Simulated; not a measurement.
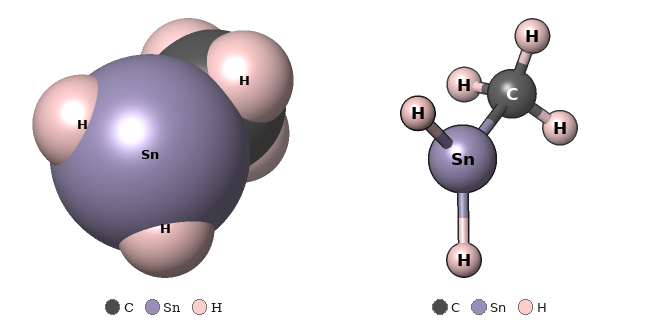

The same structure drawn twice, from different directions.

The species has charge +1 and is a spin singlet. The computed structure is the end point of a PBE0-D4/def2-TZVP optimisation. No frequency run is at hand to confirm it as a minimum.

Question: Give the formula.

Answer: CH5Sn(+), 7 atoms: 1 carbon, 5 hydrogen and 1 tin.

Question: How many sets of symmetry-equivalent atoms are there?

Answer: 5: 1 C, 1 Sn, 1 H, 2 H, 2 H.

Question: Which point group does it belong to?

Answer: Cs.

Time and hardware: the PBE0-D4/def2-TZVP run behind this (7 atoms in its input) took 9 s of wall time on 2 threads of Arm Neoverse V2. The host was shared, so the time is rough. The program was a development build.
